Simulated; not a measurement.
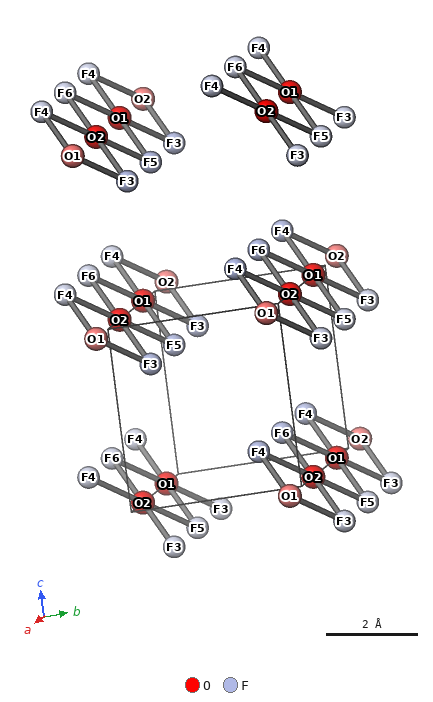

Figure 1. The input geometry (ball-and-stick view of the reduced cell, repeated 1 × 1 × 2, seen slightly off an axis; neighbours outside the cell are drawn fainter; atoms are numbered from 1 in the order of the input). Near neighbours in the crystal (not all of them lie inside the picture): O has 4 F at 1.74 Å; F has 2 O at 1.74 Å.

**Geometry relaxation of OF2 (part 1 of 2)**

The run: geometry relaxation of OF2 (Cmmm, 6 atoms in the cell). Method and program: DFT, r2SCAN+rVV10, plane waves, PAW, no spin polarisation.

The structure was built on a prototype by a generator. The geometry comes from this level: PBEsol. Figures and captions count atoms from 1; the log counts them from 0 in places.

**Log**
```
Engine: dft, x86_64-unknown-linux-gnu
Pseudopotentials: kind: paw
Pseudopotential: O, paw, valence charge 6, recommended cutoff 500 eV (meta_gga), O.paw
Pseudopotential: F, paw, valence charge 7, recommended cutoff 500 eV (meta_gga), F.paw
Functional definition: r2SCAN+rVV10
  parameter k0 = 0.174
  parameter k1 = 0.065
  parameter a1 = 4.9479
  exchange = r2scan_x(k0 = k0, k1 = k1, a1 = a1)
  correlation = r2scan_c + rvv10(11.95, 0.0093)
Crystal: 6 atoms, lattice volume = 97.979 Å³
Basis set: ecut = 500 eV, 2475 PW (Γ), exchange–correlation on 180×180×180 points (64 copies of the dense FFT grid, shifted against one another)
Bands: 26, of which v1, the nominal top of the filled ones, is band 20 counted from 1 (19 counted from 0)
Symmetry: 16 space group operations
Space group: Cmmm (ITA 65), of the structure as read, at distance tolerance 4.6e-5 Å
k-points: 46 of 216
Non-local potential: O, projectors of the file, l = 0: 2, l = 1: 2, l = 2: 1
Non-local potential: F, projectors of the file, l = 0: 2, l = 1: 2, l = 2: 1
PAW form: soft (Blöchl's): semilocal exchange-correlation on the pseudo side does not see the compensation charge
rVV10 density: all electrons in the spheres
PAW frozen core: O, regenerated for the run's functional (the file was generated under x = pbe(κ = 0.804, μ = 0.2195149727645171), c = pbe(β = 0.06672455060314922))
PAW frozen core: F, regenerated for the run's functional (the file was generated under x = pbe(κ = 0.804, μ = 0.2195149727645171), c = pbe(β = 0.06672455060314922))
PAW one-centre angular grid: O, 302 points (default); XC on 160 Gauss nodes
PAW one-centre angular grid: F, 302 points (default); XC on 160 Gauss nodes
Initial density: superposition of atomic densities (neutral atoms: chi_scale 0, normalization atom), corrected by the library's trained network
Initial wavefunctions: pseudopotential atomic-orbital guess
Functional: x = r2scan, c = r2scan + rvv10(b = 11.95, C = 0.0093); τ floored in thin density (d = 2e-4 eV/Å³)
SCF iter   1: F=—  HF=-4353.279079 eV  |F-HF|=—  |Δ(HF+E_count)|=         —  Δρ=1.82e-2  dr2=1.70e-1  dr2_τ=2.12e-1  ethr=1.77e-3  ⟨swp⟩=5.8  Hψ=4682  notcnv=0
preconditioner: auto → none  [insulator: Δε(μ)=1.280 eV  Ē_g=14.233 eV  σ=0.030 eV  W_gap=1.00  n_scr=16 (ndim 8)  ℏωp=23.7 eV  f_vac=0.408  D(μ)=0.00/eV (n_scr^D=0)  ε∞_Penn≈3.8]
SCF iter   2: F=—  HF=-4353.340824 eV  |F-HF|=—  |Δ(HF+E_count)|=   6.17e-2  Δρ=2.00e-2  dr2=3.21e-1  dr2_τ=3.78e-2  ethr=4.24e-4  ⟨swp⟩=2.6  Hψ=2559  notcnv=0  defer=81
SCF iter   3: F=—  HF=-4353.288399 eV  |F-HF|=—  |Δ(HF+E_count)|=   5.24e-2  Δρ=6.18e-3  dr2=9.91e-3  dr2_τ=1.92e-3  ethr=4.24e-4  ⟨swp⟩=2.8  Hψ=1917  notcnv=0  defer=81
SCF iter   4: F=—  HF=-4353.291816 eV  |F-HF|=—  |Δ(HF+E_count)|=   3.42e-3  Δρ=6.13e-4  dr2=1.25e-4  dr2_τ=7.55e-5  ethr=2.48e-5  ⟨swp⟩=2.9  Hψ=2584  notcnv=0  defer=82
SCF iter   5: F=—  HF=-4353.291945 eV  |F-HF|=—  |Δ(HF+E_count)|=   1.30e-4  Δρ=1.27e-4  dr2=6.79e-6  dr2_τ=1.73e-6  ethr=3.12e-7  ⟨swp⟩=2.0  Hψ=1599  notcnv=0  defer=82
SCF iter   6: F=—  HF=-4353.291955 eV  |F-HF|=—  |Δ(HF+E_count)|=   1.04e-5  Δρ=2.33e-5  dr2=1.85e-7  dr2_τ=6.78e-8  ethr=1.70e-8  ⟨swp⟩=2.0  Hψ=1850  notcnv=0  defer=82
SCF iter   7: F=-4353.291956 eV  HF=-4353.291956 eV  |F-HF|=4.87e-10  |Δ(HF+E_count)|=   2.32e-7  Δρ=2.69e-6  dr2=2.73e-9  dr2_τ=7.51e-10  ethr=2.50e-10  ⟨swp⟩=7.2  Hψ=6403  notcnv=0
SCF 1 converged in 7 iterations: F = -4353.291956 eV  dr2 = 2.73e-9
  greatest PAW one-centre occupation: 0.943 electrons in one spin orbital (limit 2), on the F atom at site 5 (counted from 0), in its partial waves of l = 0
relax step   1: F+E_penalty+E_count = -4353.29195571 eV  Δ(F+E_penalty+E_count) = +0.000e0 eV  max|allowed force component| = 6.194e-2 eV/Å  Δτ_max = 0.0000 Å  P = -0.453 GPa  Ω = 97.979 Å³  (7 SCF iters, dr2 threshold 1.00e-7 eV, accepted)
Crystal: 6 atoms, lattice volume = 93.461 Å³
Basis set: ecut = 500 eV, 2349 PW (Γ), exchange–correlation on 180×180×180 points (64 copies of the dense FFT grid, shifted against one another)
rVV10 density: all electrons in the spheres
Initial density: handed on by an earlier stage of this run
Initial wavefunctions: those handed on with the density
iter 1 solved again at ethr=3.60e-5 eV; its pass at ethr=3.10e-3 eV (dr2=1.44e-2 eV) is discarded
SCF iter   1: F=—  HF=-4353.599759 eV  |F-HF|=—  |Δ(HF+E_count)|=         —  Δρ=9.16e-3  dr2=1.47e-2  dr2_τ=2.75e-1  ethr=3.60e-5  ⟨swp⟩=1.0  Hψ=5997  notcnv=0
preconditioner: auto → none  [insulator: Δε(μ)=1.262 eV  Ē_g=14.324 eV  σ=0.030 eV  W_gap=1.00  n_scr=16 (ndim 8)  ℏωp=24.3 eV  f_vac=0.393  D(μ)=0.00/eV (n_scr^D=0)  ε∞_Penn≈3.9]
SCF iter   2: F=—  HF=-4353.317411 eV  |F-HF|=—  |Δ(HF+E_count)|=   2.82e-1  Δρ=4.84e-3  dr2=7.38e-3  dr2_τ=1.18e-3  ethr=3.60e-5  ⟨swp⟩=3.0  Hψ=2486  notcnv=0
SCF iter   3: F=—  HF=-4353.320324 eV  |F-HF|=—  |Δ(HF+E_count)|=   2.91e-3  Δρ=4.54e-3  dr2=1.46e-2  dr2_τ=1.63e-3  ethr=1.85e-5  ⟨swp⟩=2.2  Hψ=2187  notcnv=0
SCF iter   4: F=—  HF=-4353.318240 eV  |F-HF|=—  |Δ(HF+E_count)|=   2.08e-3  Δρ=8.79e-4  dr2=1.61e-4  dr2_τ=5.05e-5  ethr=1.85e-5  ⟨swp⟩=2.9  Hψ=2232  notcnv=0  defer=15
SCF iter   5: F=—  HF=-4353.318321 eV  |F-HF|=—  |Δ(HF+E_count)|=   8.11e-5  Δρ=1.27e-4  dr2=3.54e-6  dr2_τ=8.48e-7  ethr=4.02e-7  ⟨swp⟩=2.1  Hψ=2162  notcnv=0  defer=15
SCF iter   6: F=-4353.318324 eV  HF=-4353.318324 eV  |F-HF|=1.77e-7  |Δ(HF+E_count)|=   3.13e-6  Δρ=3.09e-5  dr2=5.29e-7  dr2_τ=8.96e-8  ethr=1.50e-9  ⟨swp⟩=7.0  Hψ=6879  notcnv=0
SCF 2 converged in 6 iterations: F = -4353.318324 eV  dr2 = 5.29e-7
[... from here on the iterations of each SCF are left out, up to the last one ...]
relax step   2: F+E_penalty+E_count = -4353.31832355 eV  Δ(F+E_penalty+E_count) = -2.637e-2 eV  max|allowed force component| = 2.499e-2 eV/Å  Δτ_max = 0.0303 Å  P = -0.531 GPa  Ω = 93.461 Å³  energy of the carried Pulay correction = +2.727e-3 eV  (6 SCF iters, dr2 threshold 6.00e-7 eV, accepted)
Crystal: 6 atoms, lattice volume = 89.074 Å³
Basis set: ecut = 500 eV, 2257 PW (Γ), exchange–correlation on 180×180×180 points (64 copies of the dense FFT grid, shifted against one another)
rVV10 density: all electrons in the spheres
preconditioner: auto → none  [insulator: Δε(μ)=1.237 eV  Ē_g=14.404 eV  σ=0.030 eV  W_gap=1.00  n_scr=16 (ndim 8)  ℏωp=24.9 eV  f_vac=0.368  D(μ)=0.00/eV (n_scr^D=0)  ε∞_Penn≈4.0]
SCF 3 converged in 7 iterations: F = -4353.346527 eV  dr2 = 5.29e-8
relax step   3: F+E_penalty+E_count = -4353.34652704 eV  Δ(F+E_penalty+E_count) = -2.820e-2 eV  max|allowed force component| = 1.924e-2 eV/Å  Δτ_max = 0.0260 Å  P = -0.557 GPa  Ω = 89.074 Å³  energy of the carried Pulay correction = +5.502e-3 eV  (7 SCF iters, dr2 threshold 6.00e-7 eV, accepted)
Crystal: 6 atoms, lattice volume = 84.892 Å³
Basis set: ecut = 500 eV, 2141 PW (Γ), exchange–correlation on 180×180×180 points (64 copies of the dense FFT grid, shifted against one another)
rVV10 density: all electrons in the spheres
preconditioner: auto → none  [insulator: Δε(μ)=1.211 eV  Ē_g=14.490 eV  σ=0.030 eV  W_gap=1.00  n_scr=14 (ndim 8)  ℏωp=25.5 eV  f_vac=0.344  D(μ)=0.00/eV (n_scr^D=0)  ε∞_Penn≈4.1]
SCF 4 converged in 6 iterations: F = -4353.375638 eV  dr2 = 3.11e-7
relax step   4: F+E_penalty+E_count = -4353.37563793 eV  Δ(F+E_penalty+E_count) = -2.911e-2 eV  max|allowed force component| = 1.420e-2 eV/Å  Δτ_max = 0.0202 Å  P = -0.557 GPa  Ω = 84.892 Å³  energy of the carried Pulay correction = +8.271e-3 eV  (6 SCF iters, dr2 threshold 6.00e-7 eV, accepted)
Crystal: 6 atoms, lattice volume = 81.002 Å³
Basis set: ecut = 500 eV, 2055 PW (Γ), exchange–correlation on 180×180×180 points (64 copies of the dense FFT grid, shifted against one another)
rVV10 density: all electrons in the spheres
preconditioner: auto → none  [insulator: Δε(μ)=1.190 eV  Ē_g=14.593 eV  σ=0.030 eV  W_gap=1.00  n_scr=14 (ndim 8)  ℏωp=26.1 eV  f_vac=0.318  D(μ)=0.00/eV (n_scr^D=0)  ε∞_Penn≈4.2]
SCF 5 converged in 6 iterations: F = -4353.404746 eV  dr2 = 2.49e-7
relax step   5: F+E_penalty+E_count = -4353.40474598 eV  Δ(F+E_penalty+E_count) = -2.911e-2 eV  max|allowed force component| = 9.901e-3 eV/Å  Δτ_max = 0.0134 Å  P = -0.532 GPa  Ω = 81.002 Å³  energy of the carried Pulay correction = +1.096e-2 eV  (6 SCF iters, dr2 threshold 6.00e-7 eV, accepted)
Crystal: 6 atoms, lattice volume = 75.738 Å³
Basis set: ecut = 500 eV, 1927 PW (Γ), exchange–correlation on 180×180×180 points (64 copies of the dense FFT grid, shifted against one another)
rVV10 density: all electrons in the spheres
preconditioner: auto → none  [insulator: Δε(μ)=1.167 eV  Ē_g=14.734 eV  σ=0.030 eV  W_gap=1.00  n_scr=14 (ndim 8)  ℏωp=27.0 eV  f_vac=0.272  D(μ)=0.00/eV (n_scr^D=0)  ε∞_Penn≈4.4]
SCF 6 converged in 6 iterations: F = -4353.442585 eV  dr2 = 2.24e-7
relax step   6: F+E_penalty+E_count = -4353.44258452 eV  Δ(F+E_penalty+E_count) = -3.784e-2 eV  max|allowed force component| = 1.187e-2 eV/Å  Δτ_max = 0.0134 Å  P = -0.352 GPa  Ω = 75.738 Å³  energy of the carried Pulay correction = +1.480e-2 eV  (6 SCF iters, dr2 threshold 6.00e-7 eV, accepted)
Crystal: 6 atoms, lattice volume = 71.068 Å³
Basis set: ecut = 500 eV, 1803 PW (Γ), exchange–correlation on 180×180×180 points (64 copies of the dense FFT grid, shifted against one another)
rVV10 density: all electrons in the spheres
preconditioner: auto → none  [insulator: Δε(μ)=1.190 eV  Ē_g=14.893 eV  σ=0.030 eV  W_gap=1.00  n_scr=16 (ndim 8)  ℏωp=27.9 eV  f_vac=0.226  D(μ)=0.00/eV (n_scr^D=0)  ε∞_Penn≈4.5]
SCF 7 converged in 7 iterations: F = -4353.462394 eV  dr2 = 3.31e-8
relax step   7: F+E_penalty+E_count = -4353.46239377 eV  Δ(F+E_penalty+E_count) = -1.981e-2 eV  max|allowed force component| = 7.998e-2 eV/Å  Δτ_max = 0.0068 Å  P = -0.400 GPa  Ω = 71.068 Å³  energy of the carried Pulay correction = +1.841e-2 eV  (7 SCF iters, dr2 threshold 6.00e-7 eV, accepted)
Crystal: 6 atoms, lattice volume = 70.648 Å³
Basis set: ecut = 500 eV, 1787 PW (Γ), exchange–correlation on 180×180×180 points (64 copies of the dense FFT grid, shifted against one another)
rVV10 density: all electrons in the spheres
preconditioner: auto → none  [insulator: Δε(μ)=1.144 eV  Ē_g=14.896 eV  σ=0.030 eV  W_gap=1.00  n_scr=14 (ndim 8)  ℏωp=27.9 eV  f_vac=0.225  D(μ)=0.00/eV (n_scr^D=0)  ε∞_Penn≈4.5]
SCF 8 converged in 5 iterations: F = -4353.463806 eV  dr2 = 1.46e-7
relax step   8: F+E_penalty+E_count = -4353.46380616 eV  Δ(F+E_penalty+E_count) = -1.412e-3 eV  max|allowed force component| = 1.291e-2 eV/Å  Δτ_max = 0.0019 Å  P = +0.105 GPa  Ω = 70.648 Å³  energy of the carried Pulay correction = +1.874e-2 eV  (5 SCF iters, dr2 threshold 6.00e-7 eV, accepted)
Crystal: 6 atoms, lattice volume = 70.766 Å³
Basis set: ecut = 500 eV, 1795 PW (Γ), exchange–correlation on 180×180×180 points (64 copies of the dense FFT grid, shifted against one another)
rVV10 density: all electrons in the spheres
preconditioner: auto → none  [insulator: Δε(μ)=1.139 eV  Ē_g=14.868 eV  σ=0.030 eV  W_gap=1.00  n_scr=16 (ndim 8)  ℏωp=27.9 eV  f_vac=0.227  D(μ)=0.00/eV (n_scr^D=0)  ε∞_Penn≈4.5]
SCF 9 converged in 5 iterations: F = -4353.463731 eV  dr2 = 2.31e-8
relax step   9: F+E_penalty+E_count = -4353.46373063 eV  Δ(F+E_penalty+E_count) = +7.553e-5 eV  max|allowed force component| = 1.228e-3 eV/Å  Δτ_max = 0.0012 Å  P = -0.045 GPa  Ω = 70.766 Å³  energy of the carried Pulay correction = +1.865e-2 eV  (5 SCF iters, dr2 threshold 8.69e-8 eV, accepted)
Crystal: 6 atoms, lattice volume = 70.738 Å³
rVV10 density: all electrons in the spheres
preconditioner: auto → none  [insulator: Δε(μ)=1.143 eV  Ē_g=14.875 eV  σ=0.030 eV  W_gap=1.00  n_scr=16 (ndim 8)  ℏωp=27.9 eV  f_vac=0.226  D(μ)=0.00/eV (n_scr^D=0)  ε∞_Penn≈4.5]
SCF 10 converged in 5 iterations: F = -4353.463765 eV  dr2 = 4.44e-9
relax step  10: F+E_penalty+E_count = -4353.46376470 eV  Δ(F+E_penalty+E_count) = -3.407e-5 eV  max|allowed force component| = 1.237e-4 eV/Å  Δτ_max = 0.0006 Å  P = -0.001 GPa  Ω = 70.738 Å³  energy of the carried Pulay correction = +1.867e-2 eV  (5 SCF iters, dr2 threshold 2.97e-8 eV, accepted)
Basis set: ecut = 500 eV, 1795 PW (Γ), exchange–correlation on 160×160×160 points (64 copies of the dense FFT grid, shifted against one another)
rVV10 density: all electrons in the spheres
Initial wavefunctions: pseudopotential atomic-orbital guess (no wavefunctions were taken with the density)
preconditioner: auto → none  [insulator: Δε(μ)=1.144 eV  Ē_g=14.875 eV  σ=0.030 eV  W_gap=1.00  n_scr=16 (ndim 8)  ℏωp=27.9 eV  f_vac=0.227  D(μ)=0.00/eV (n_scr^D=0)  ε∞_Penn≈4.5]
SCF 11 converged in 6 iterations: F = -4353.445168 eV  dr2 = 4.95e-11
relax step  11: F+E_penalty+E_count = -4353.44516796 eV  Δ(F+E_penalty+E_count) = +1.860e-2 eV  max|allowed force component| = 3.484e-3 eV/Å  Δτ_max = 0.0000 Å  P = +0.037 GPa  Ω = 70.738 Å³  stress off target by 1.13e-1 GPa  SCF on the basis re-selected at this cell (its energy is not comparable with the rows above)  (6 SCF iters)
basis re-selected at this cell: Δ(F+E_penalty+E_count) = +1.860e-2 eV, ΔP = +0.038 GPa vs the last step (what re-selecting the basis moved, of the pressure what is left beyond the Pulay correction that the steps carried, after the strain that the cell walked since its last selection, with what the two solves' SCF thresholds leave and, on support functions, any second-order correction that the steps lacked; it is no measure of the basis error at this ecutwfc). The dense FFT grid was sized anew with the basis: this SCF ran on 40×40×40 points, the steps before it on 45×45×45, so part of this shift can come from that change (see relax.cell in the input reference). This SCF's stress stands 1.13e-1 GPa from its target on what of the cell is left free (relax.cell.stress_tol is 5.00e-2 GPa) and its largest allowed force component is 3.48e-3 eV/Å (relax.f_tol is 1.00e-2 eV/Å): not within both, so this SCF does not close the relaxation
Crystal: 6 atoms, lattice volume = 70.639 Å³
rVV10 density: all electrons in the spheres
preconditioner: auto → none  [insulator: Δε(μ)=1.142 eV  Ē_g=14.880 eV  σ=0.030 eV  W_gap=1.00  n_scr=16 (ndim 8)  ℏωp=27.9 eV  f_vac=0.225  D(μ)=0.00/eV (n_scr^D=0)  ε∞_Penn≈4.5]
SCF 12 converged in 5 iterations: F = -4353.445251 eV  dr2 = 1.64e-8
relax step  12: F+E_penalty+E_count = -4353.44525141 eV  Δ(F+E_penalty+E_count) = -8.345e-5 eV  max|allowed force component| = 1.914e-4 eV/Å  Δτ_max = 0.0006 Å  P = -0.000 GPa  Ω = 70.639 Å³  energy of the carried Pulay correction = +3.363e-5 eV  (5 SCF iters, dr2 threshold 3.20e-8 eV, accepted)
rVV10 density: all electrons in the spheres
iter 1 solved again at ethr=1.83e-7 eV; its pass at ethr=3.10e-3 eV (dr2=7.33e-5 eV) is discarded
SCF iter   1: F=—  HF=-4353.445213 eV  |F-HF|=—  |Δ(HF+E_count)|=         —  Δρ=1.50e-5  dr2=1.92e-8  dr2_τ=1.71e-8  ethr=1.83e-7  ⟨swp⟩=3.2  Hψ=7539  notcnv=0
eigensolver tolerance schedule: the retry pair's looser diagonalisation over-reported the residual by 3811.47 of it (diagonalisation noise at 0.29 of the residual, at the tolerance the schedule requests for it); recorded, not acted on — ethr = c·dr2/N_el stays at c = 1.0e-1
preconditioner: auto → none  [insulator: Δε(μ)=1.140 eV  Ē_g=14.877 eV  σ=0.030 eV  W_gap=1.00  n_scr=16 (ndim 8)  ℏωp=27.9 eV  f_vac=0.225  D(μ)=0.00/eV (n_scr^D=0)  ε∞_Penn≈4.5]
SCF iter   2: F=—  HF=-4353.445214 eV  |F-HF|=—  |Δ(HF+E_count)|=   4.93e-7  Δρ=7.62e-6  dr2=7.57e-9  dr2_τ=1.20e-8  ethr=4.80e-11  ⟨swp⟩=2.1  Hψ=2134  notcnv=0
SCF iter   3: F=—  HF=-4353.445214 eV  |F-HF|=—  |Δ(HF+E_count)|=   1.67e-8  Δρ=6.40e-6  dr2=2.09e-8  dr2_τ=3.16e-9  ethr=1.89e-11  ⟨swp⟩=2.0  Hψ=1932  notcnv=0  recentre
SCF iter   4: F=—  HF=-4353.445214 eV  |F-HF|=—  |Δ(HF+E_count)|=   1.73e-9  Δρ=5.04e-7  dr2=5.38e-11  dr2_τ=6.43e-11  ethr=1.00e-12  ⟨swp⟩=4.1  Hψ=6074  notcnv=0
SCF iter   5: F=-4353.445214 eV  HF=-4353.445214 eV  |F-HF|=9.09e-13  |Δ(HF+E_count)|=  5.73e-11  Δρ=1.10e-7  dr2=2.05e-12  dr2_τ=1.39e-12  ethr=1.00e-12  ⟨swp⟩=5.0  Hψ=4424  notcnv=0
SCF 13 converged in 5 iterations: F = -4353.445214 eV  dr2 = 2.05e-12
relax step  13: F+E_penalty+E_count = -4353.44521370 eV  Δ(F+E_penalty+E_count) = +3.771e-5 eV  max|allowed force component| = 1.886e-4 eV/Å  Δτ_max = 0.0000 Å  P = +0.000 GPa  Ω = 70.639 Å³  stress off target by 1.03e-2 GPa  SCF on the basis re-selected at this cell (its energy is not comparable with the rows above)  (5 SCF iters)
```

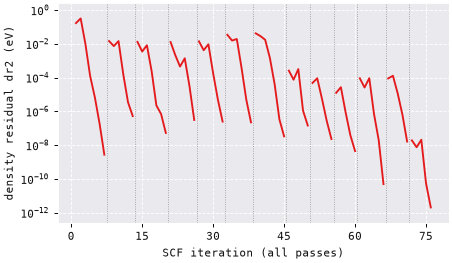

Figure 2. Convergence of the self-consistent field: density residual dr2 against the SCF iteration. The dotted lines part the SCF passes of the relaxation: geometry steps, rejected trials and re-solves on a re-selected basis. The 13 passes take 5 to 7 iterations each, 76 in all.

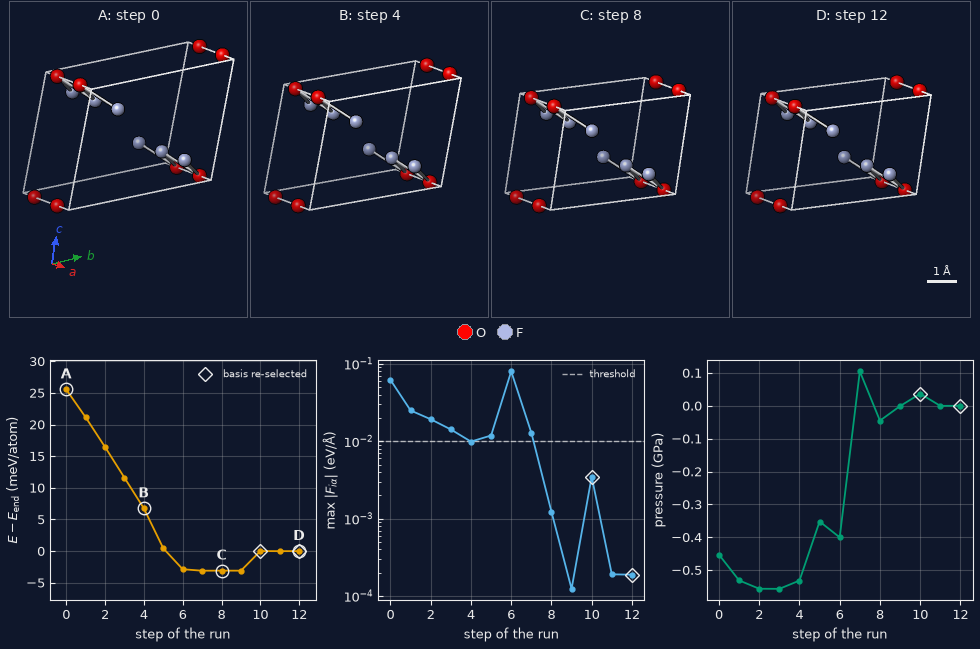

Figure 3. Frames of the relaxation (ball-and-stick view of the reduced cell, seen slightly off an axis) above the curves, on which the letters mark them (the first geometry is step 0 here and step 1 in the log).

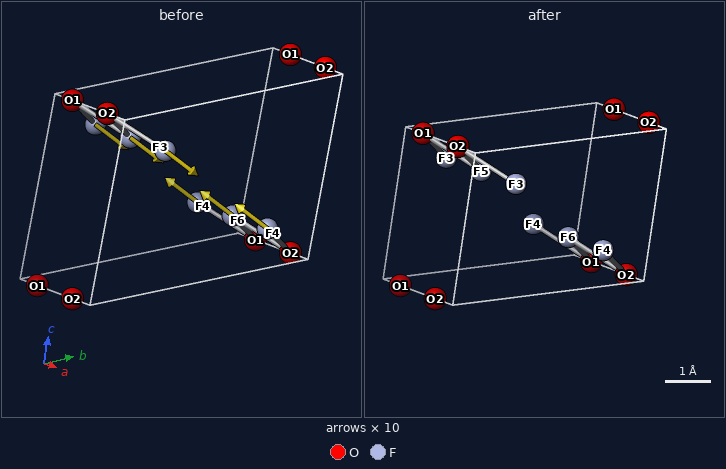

Figure 4. Before (left) and after (right) the relaxation, at one scale (ball-and-stick view of the reduced cell, seen slightly off an axis). The yellow arrows give the displacements (without the part carried along by the change of the cell), magnified 10 times. After 10 geometry steps the energy has fallen by 25.5 meV per atom. The largest force component goes from 0.062 to 0.00019 eV/Å. Pressure: −0.45 GPa at the start and 0.00 GPa at the end. 1 further SCF at an unchanged geometry re-selected the plane-wave basis for the new cell. The largest moves relative to the cell, 0.10 Å, are those of F3, F4, F5 and F6. O stays in place. The volume changes by −27.9 %, with a 4.949 → 4.935 Å (−0.3 %), b = c 5.159 → 4.526 Å (−12.3 %), α 64.6° → 68.1°, β 61.3° → 57.0°, γ 61.3° → 57.0°. The space group stays Cmmm (No. 65). The energy change given includes the shifts at the re-selections in mid-walk, which come without any move. A last SCF at the same geometry on a re-selected plane-wave basis shifts the energy by +0.0 meV per atom. (Atoms are counted from 1 in the order of the input.)

```
basis re-selected at this cell: Δ(F+E_penalty+E_count) = +3.771e-5 eV, ΔP = +0.000 GPa vs the last step (what re-selecting the basis moved, of the pressure what is left beyond the Pulay correction that the steps carried, after the strain that the cell walked since its last selection, with what the two solves' SCF thresholds leave and, on support functions, any second-order correction that the steps lacked; it is no measure of the basis error at this ecutwfc). This SCF's stress stands 1.03e-2 GPa from its target on what of the cell is left free (relax.cell.stress_tol is 5.00e-2 GPa) and its largest allowed force component is 1.89e-4 eV/Å (relax.f_tol is 1.00e-2 eV/Å): within both
SCF converged after 5 iterations
Free energy (F): -4353.445214 eV
Harris-Foulkes:  -4353.445214 eV  (|F-HF|=9.09e-13)
Internal energy: -4353.445214 eV  (E = F + TS)
E sigma→0 (E₀):  -4353.445214 eV
Fermi energy:    -0.323258 eV
```

Cost: the r2SCAN+rVV10 relaxation behind this (6 atoms in its input) took 93 s on 2 threads of AMD EPYC 7R13 (Zen 3), with a peak memory of 1 GiB. The command was `dft run input.yaml --threads 2 --pin off --max-ram 29491MiB --backend cpu --events-out ev --progress --plain --runs-dir out`. The host was shared with other jobs. The program was a development build.
